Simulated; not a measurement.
A series of calculations on CH5BS

## 1. Relaxation

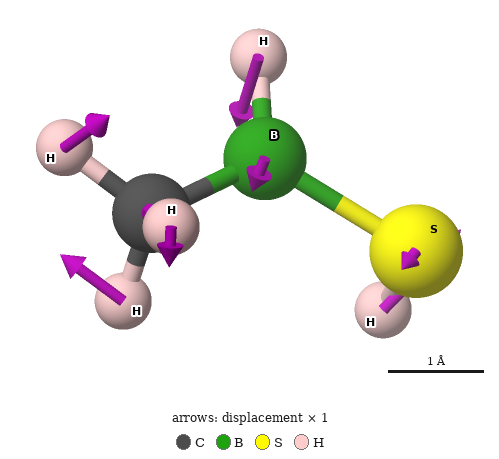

This is a relaxation of CH5BS (coarse preliminary run). The starting structure is drawn; purple arrows show the displacements, at their true length. The two geometries are superimposed by the best rigid fit.

The picture is a ball-and-stick view, seen at a tilt.

Computed with an electronic-structure code, RKS PBE-D4/def2-SVP.

Input file:
```yaml
crystal:
  periodic: [false, false, false]
  atoms:
    - {symbol: C, position_ang: [-0.586600, 0.705800, -0.272600]}
    - {symbol: B, position_ang: [0.688600, -0.085400, -0.041700]}
    - {symbol: S, position_ang: [0.781000, -1.252000, 1.413400]}
    - {symbol: H, position_ang: [-1.414200, 0.066100, -0.427300]}
    - {symbol: H, position_ang: [-0.518100, 1.371300, -1.209600]}
    - {symbol: H, position_ang: [-0.829400, 1.418800, 0.590500]}
    - {symbol: H, position_ang: [1.632400, 0.028600, -0.778400]}
    - {symbol: H, position_ang: [0.338500, -2.310300, 0.670000]}
basis:
  gaussian: {orbitals: def2-SVP}
hamiltonian: {xc: pbe, dispersion: d4}
relax: {f_tol: 0.03, max_steps: 250}
```

> Atoms of which element are displaced furthest, and by how much?

Hydrogen: up to 1.19 Å, against 0.43 Å for boron.

> What happened in the run?

H8 moves most after the best rigid fit: 1.19 Å. By element the largest moves are H 1.19 Å, B 0.43 Å, S 0.27 Å, C 0.16 Å. Near-neighbour distances that change, for instance: B2–S3 1.867 → 1.794 Å, C1–H4 1.057 → 1.113 Å, C1–B2 1.518 → 1.568 Å, C1–H5 1.151 → 1.112 Å. Bond angles that change, for instance: B2–S3–H8 92.5° → 98.7°, H5–C1–H6 105.4° → 108.7°, B2–C1–H6 112.8° → 115.7°. Among other motions, groups turn about B2–S3 by about 90°, C1–B2 by about 60°. The optimiser took 12 steps. The run took roughly 13 core-seconds on a shared host.

## 2. Relaxation

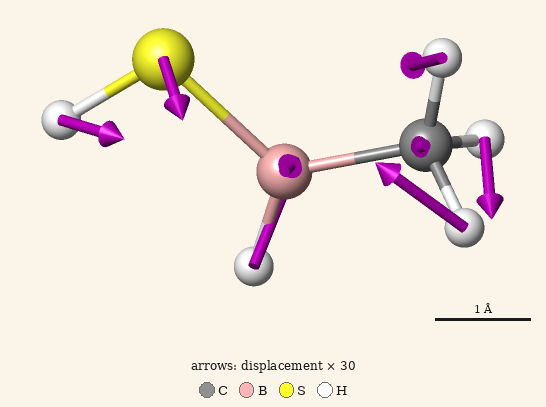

This is a relaxation of CH₅BS. The starting structure is drawn; purple arrows show the displacements, 30 times their true length. The two geometries are superimposed by the best rigid fit.

A ball-and-stick model, seen from a free direction.

Theory: RKS PBE0-D4/def2-TZVP. (force threshold 0.005 eV/Å; at most 200 steps)

Which element moves most?

Answer. Hydrogen: up to 0.042 Å, against 0.027 Å for sulfur.

What happened in the run?

Answer. The energy falls by 0.63 kcal/mol in 6 geometry steps. The largest force component goes from 0.45 to 0.00076 eV/Å. The forces were under the threshold at step 3 (counted from 0), but the run went on from there. The largest move after the best rigid fit is that of an H atom, 0.042 Å. By element the largest moves are H 0.042 Å, S 0.027 Å, B 0.013 Å, C 0.009 Å. Among the contacts that change: B–H 1.216 → 1.195 Å, H–S 1.364 → 1.343 Å, C–H 1.113 → 1.096 Å, B–S 1.794 → 1.782 Å. The run took roughly 17 core-seconds on a shared host.

## 3. Scan

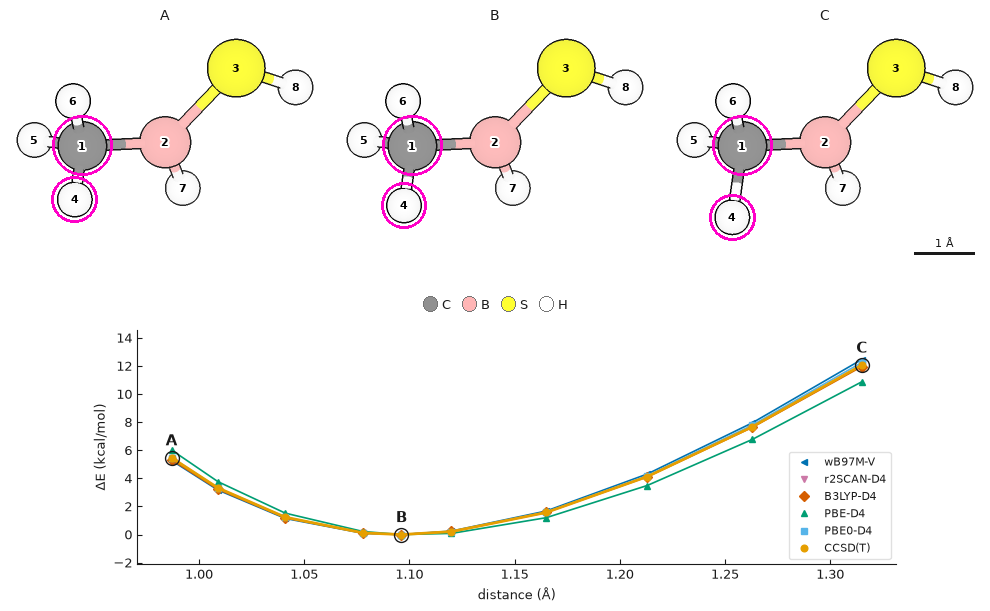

CH$_{5}$BS: the C1–H4 distance is varied, with the rest of the molecule carried along rigidly. The lettered frames are marked on the plot, at the values of CCSD(T). Style: ball-and-stick. Shown from a free direction. The ringed atoms are those of the scanned coordinate.

Levels of theory: CCSD(T), PBE0-D4, PBE-D4, B3LYP-D4, r2SCAN-D4, wB97M-V (def2-TZVPP), on geometries moved rigidly from the minimum at PBE0-D4/def2-TZVP. Coupled cluster with a frozen core. Energies are counted from the PBE0-D4/def2-TZVP minimum geometry at the same level.

Q: Describe the profile.

A: With CCSD(T): of the computed points the lowest is at the distance 1.096 Å, 0.0 kcal/mol. At the ends of the scan the energy is 5.5 kcal/mol (0.987 Å) and 12.1 kcal/mol (1.315 Å). The curvature at the lowest point is about 32 eV/Å² (5.2 mdyn/Å). The well is steeper on the short side, as for any bond. At 1.315 Å the levels give PBE-D4 10.9 kcal/mol, B3LYP-D4 12.0 kcal/mol, r2SCAN-D4 12.0 kcal/mol, CCSD(T) 12.1 kcal/mol, PBE0-D4 12.2 kcal/mol, wB97M-V 12.5 kcal/mol. Closest to CCSD(T) there is r2SCAN-D4.

## 4. Scan

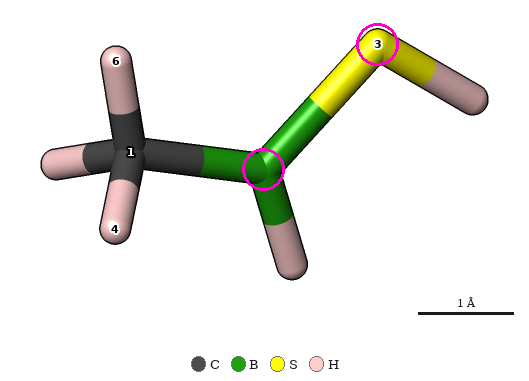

Energy scan for CH5BS, in which the B2–S3 distance is varied, with the rest of the molecule carried along rigidly. The picture shows the minimum geometry. The ringed atoms are those of the scanned coordinate. Style: stick. Shown from a free direction.

Levels of theory: PBE0-D4, B3LYP-D4, PBE-D4, wB97M-V, CCSD(T), r2SCAN-D4 (def2-TZVPP), on geometries moved rigidly from the minimum at PBE0-D4/def2-TZVP. Coupled cluster with a frozen core. Energies are counted from the PBE0-D4/def2-TZVP minimum geometry at the same level.

```xyz
8

C    -0.6327    0.8479   -0.2658
B     0.3426   -0.3618   -0.1543
S     0.5981   -1.1480    1.4245
H    -1.4139    0.6227   -1.0011
H    -0.0968    1.7144   -0.6703
H    -1.1133    1.1446    0.6683
H     0.9323   -0.7852   -1.1038
H     1.4758   -2.0917    1.0468
```

> What energies does the calculation give (the distance: 1.533, 1.585, 1.662, 1.752, 1.782, 1.851, 1.958, 2.072, 2.192, 2.317 Å)?

Energies in kJ/mol.

| distance (Å) | PBE0-D4 | B3LYP-D4 | PBE-D4 | wB97M-V | CCSD(T) | r2SCAN-D4 |
| --- | --- | --- | --- | --- | --- | --- |
| 1.533 | 100.9 | 103.6 | 103.6 | 102.0 | 109.0 | 103.0 |
| 1.585 | 57.6 | 59.9 | 60.0 | 58.4 | 63.3 | 59.3 |
| 1.662 | 18.7 | 20.3 | 20.4 | 19.2 | 21.6 | 19.8 |
| 1.752 | 1.0 | 1.5 | 1.5 | 1.1 | 1.6 | 1.3 |
| 1.782 | 0.0 | 0.0 | 0.0 | 0.0 | 0.0 | 0.0 |
| 1.851 | 4.5 | 3.4 | 3.3 | 4.3 | 3.5 | 3.9 |
| 1.958 | 25.3 | 22.2 | 21.8 | 24.8 | 23.0 | 23.4 |
| 2.072 | 58.4 | 53.2 | 52.4 | 57.8 | 55.3 | 55.2 |
| 2.192 | 99.4 | 91.7 | 90.4 | 98.9 | 95.7 | 94.7 |
| 2.317 | 144.3 | 133.9 | 132.2 | 144.4 | 140.3 | 138.1 |

With PBE0-D4: of the computed points the lowest is at the distance 1.782 Å, 0.0 kJ/mol. The curvature at the lowest point is about 23 eV/Å² (3.7 mdyn/Å). The well is steeper on the short side, as for any bond. At 2.317 Å the levels give PBE-D4 132.2 kJ/mol, B3LYP-D4 133.9 kJ/mol, r2SCAN-D4 138.1 kJ/mol, CCSD(T) 140.3 kJ/mol, PBE0-D4 144.3 kJ/mol, wB97M-V 144.4 kJ/mol. Closest to CCSD(T) there is r2SCAN-D4.

The computed profile:

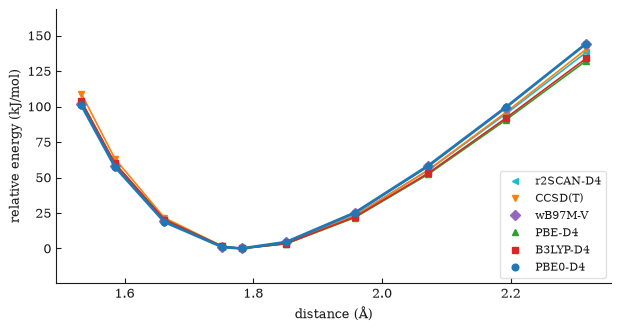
